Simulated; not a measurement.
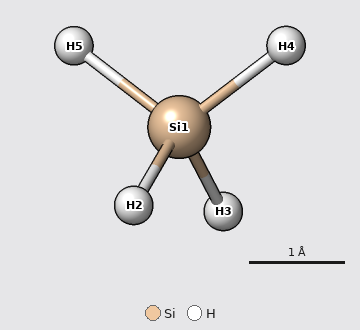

*The input geometry (ball-and-stick view, seen at a tilt; atoms are numbered from 1 in the order of the input).*

Bond lengths as drawn: H–Si 1.48 Å.

## Geometry relaxation, with input and output: SiH4

- system: SiH4, SMILES [SiH4]
- method: MP2/pcseg-0, RHF

The geometry comes from this level: PBE0-D4/def2-TZVP. Figures and captions count atoms from 1; the log counts them from 0 in places.

What the program printed
```
The last accepted step is kept in runs//last_step.txt (removed where the run ends without a failure and the disk answers)
Functional definition: HF
  name "HF"
  exchange = exact_x
  correlation = 0
these checks for a lower state are left out or cut short: cluster_reference
292 factors; integrals over basis functions are off by at most 4.1e-4 eV
mean field evaluation 1: about -7913.3608 eV, gradient 7.7e0 eV
mean field evaluation 2: about -7913.3604 eV, gradient 7.7e0 eV
mean field evaluation 4: about -7913.6204 eV, gradient 2.3e-1 eV
mean field evaluation 8: about -7913.6206 eV, gradient 8.8e-7 eV
mean field -7913.62061745 eV, -290.8201936465 hartree, gradient 1.3e-6 eV, S^2 0.000000; 0 other end points of the search recorded, 0 dependent functions left out
5 core orbitals not correlated: weight in the atoms' cores, before any rotation towards them, 1.000 or more for the frozen orbitals, at most 0.000 for the correlated occupied ones
reference -7913.62061745 eV, -290.8201936465 hartree; 4, 4 occupied and 12, 12 virtual orbitals, 292 factors
second order -1.79487983 eV of doubles, -0.00000000 eV of singles
the calculation of the forces begins
relax step   1: F+E_penalty+E_count = -7915.41549728 eV  Δ(F+E_penalty+E_count) = +0.000e0 eV  max|allowed force component| = 2.625e-2 eV/Å  Δτ_max = 0.0000 Å  (31 SCF iters, accepted)
these checks for a lower state are left out or cut short: starts, cluster_reference, orbital_swaps, neighbouring_geometries, increment
292 factors; integrals over basis functions are off by at most 4.1e-4 eV
mean field evaluation 16: about -7913.6199 eV, gradient 2.6e-6 eV
mean field -7913.61992026 eV, -290.8201680255 hartree, gradient 2.6e-6 eV, S^2 0.000000; 0 other end points of the search recorded, 0 dependent functions left out
5 core orbitals not correlated: weight in the atoms' cores, before any rotation towards them, 1.000 or more for the frozen orbitals, at most 0.000 for the correlated occupied ones
reference -7913.61992026 eV, -290.8201680255 hartree; 4, 4 occupied and 12, 12 virtual orbitals, 292 factors
second order -1.79566450 eV of doubles, -0.00000000 eV of singles
the calculation of the forces begins
relax step   2: F+E_penalty+E_count = -7915.41558476 eV  Δ(F+E_penalty+E_count) = -8.748e-5 eV  max|allowed force component| = 7.488e-3 eV/Å  Δτ_max = 0.0013 Å  (20 SCF iters, accepted)
these checks for a lower state are left out or cut short: starts, cluster_reference, orbital_swaps, neighbouring_geometries, increment
292 factors; integrals over basis functions are off by at most 4.1e-4 eV
mean field -7913.61961717 eV, -290.8201568871 hartree, gradient 5.6e-6 eV, S^2 0.000000; 0 other end points of the search recorded, 0 dependent functions left out
5 core orbitals not correlated: weight in the atoms' cores, before any rotation towards them, 1.000 or more for the frozen orbitals, at most 0.000 for the correlated occupied ones
reference -7913.61961717 eV, -290.8201568871 hartree; 4, 4 occupied and 12, 12 virtual orbitals, 292 factors
second order -1.79597519 eV of doubles, -0.00000000 eV of singles
the calculation of the forces begins
relax step   3: F+E_penalty+E_count = -7915.41559236 eV  Δ(F+E_penalty+E_count) = -7.603e-6 eV  max|allowed force component| = 1.190e-4 eV/Å  Δτ_max = 0.0005 Å  (16 SCF iters, accepted)
these checks for a lower state are left out or cut short: cluster_reference
292 factors; integrals over basis functions are off by at most 4.1e-4 eV
mean field evaluation 32: about -7913.6197 eV, gradient 3.6e-2 eV
```

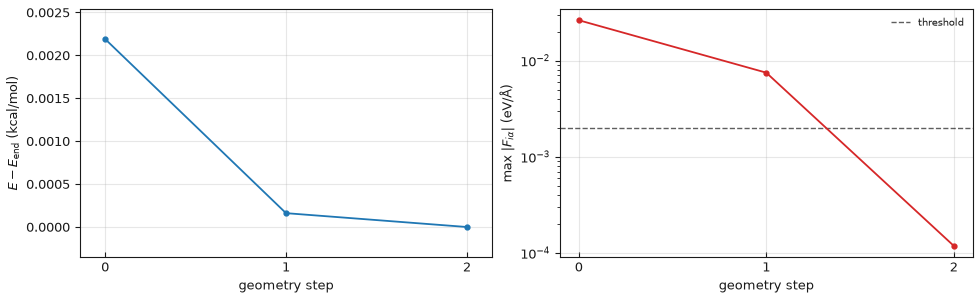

*Progress of the relaxation, step by step (the first geometry is step 0 here and step 1 in the log).*

After 2 geometry steps the energy has fallen by next to nothing (0.0 kcal/mol). Largest force component: 0.026 eV/Å at the start, 0.00012 eV/Å at the end. The atoms keep their places after the best rigid fit (all moves are under 0.005 Å).

```
mean field -7913.61961717 eV, -290.8201568871 hartree, gradient 5.6e-6 eV, S^2 0.000000; 1 other end points of the search recorded, 0 dependent functions left out
5 core orbitals not correlated: weight in the atoms' cores, before any rotation towards them, 1.000 or more for the frozen orbitals, at most 0.000 for the correlated occupied ones
reference -7913.61961717 eV, -290.8201568871 hartree; 4, 4 occupied and 12, 12 virtual orbitals, 292 factors
second order -1.79597519 eV of doubles, -0.00000000 eV of singles
the calculation of the forces begins
Total energy: -7915.41559236 eV, -290.8861577580 hartree
Atom 0 at     0.000001     0.000003    -0.000015 Å, force    -0.000001    -0.000006     0.000056 eV/Å
Atom 1 at     0.968750    -0.689188     0.891858 Å, force     0.000119    -0.000054    -0.000014 eV/Å
Atom 2 at    -1.332530     0.044991     0.656673 Å, force    -0.000099     0.000041    -0.000057 eV/Å
Atom 3 at    -0.105209    -0.741092    -1.284005 Å, force     0.000014     0.000080     0.000064 eV/Å
Atom 4 at     0.468989     1.385287    -0.264511 Å, force    -0.000033    -0.000060    -0.000049 eV/Å
Dipole moment:     0.000001     0.000004    -0.000017 e Å
Checks for a lower state left out: cluster_reference
```

Trajectory as extended XYZ (Å, eV, eV/Å), 3 frames, from step=1 to step=3
```
5
Properties=species:S:1:pos:R:3:forces:R:3 step=1 energy=-7915.41550
Si    0.0000    0.0000   -0.0001    0.0001   0.0008   0.0016
H     0.9676   -0.6884    0.8909    0.0192  -0.0135   0.0171
H    -1.3310    0.0449    0.6560   -0.0261   0.0011   0.0123
H    -0.1051   -0.7403   -1.2826   -0.0021  -0.0146  -0.0256
H     0.4685    1.3838   -0.2642    0.0088   0.0263  -0.0053
5
Properties=species:S:1:pos:R:3:forces:R:3 step=2 energy=-7915.41558
Si    0.0000    0.0000    0.0000    0.0001   0.0004   0.0001
H     0.9685   -0.6890    0.8916    0.0052  -0.0037   0.0049
H    -1.3322    0.0450    0.6564   -0.0072   0.0002   0.0037
H    -0.1052   -0.7408   -1.2836   -0.0006  -0.0043  -0.0073
H     0.4688    1.3848   -0.2644    0.0026   0.0075  -0.0014
5
Properties=species:S:1:pos:R:3:forces:R:3 step=3 energy=-7915.41559
Si    0.0000    0.0000    0.0000    0.0000   0.0000   0.0001
H     0.9688   -0.6892    0.8919    0.0001  -0.0001   0.0000
H    -1.3325    0.0450    0.6567   -0.0001   0.0000  -0.0001
H    -0.1052   -0.7411   -1.2840    0.0000   0.0001   0.0001
H     0.4690    1.3853   -0.2645    0.0000  -0.0001   0.0000
```

The run was set up as follows.

Input file
```yaml
crystal:
  periodic: [false, false, false]
  atoms:
    - {symbol: Si, position_ang: [-0.000000, 0.000000, -0.000100]}
    - {symbol: H, position_ang: [0.967600, -0.688400, 0.890900]}
    - {symbol: H, position_ang: [-1.331000, 0.044900, 0.656000]}
    - {symbol: H, position_ang: [-0.105100, -0.740300, -1.282600]}
    - {symbol: H, position_ang: [0.468500, 1.383800, -0.264200]}
basis:
  gaussian: {orbitals: pcseg-0.json}
correlation: {method: mp2, frozen_orbitals: {H: 0, Si: 5}}
relax: {f_tol: 0.002}
```

Run as:
```bash
dft run in.yaml --threads 1 --pin off --max-ram 3480MiB --events-out events.jsonl --progress --plain --runs-dir runs
```

Results in brief

| quantity | value |
| --- | --- |
| outcome | converged |
| total energy | −290.886158 hartree |
| SCF energy | −290.820157 hartree |
| MP2 energy | −290.886158 hartree |
| correlation energy | −0.066001 hartree |
| basis functions | 21 |
| largest force | 0.000 eV/Å |
| SCF solution under orbital rotations | stable |
| hardware | 1 thread of Intel Xeon (Sapphire Rapids), 16 GiB of memory available, shared host |
| peak memory | 0.095 GiB |

Time and hardware: the run behind this (5 atoms in its input) took 0.36 s (wall time) on one thread of Intel Xeon Platinum 8488C (Sapphire Rapids). The machine was shared, and the program was a development build.
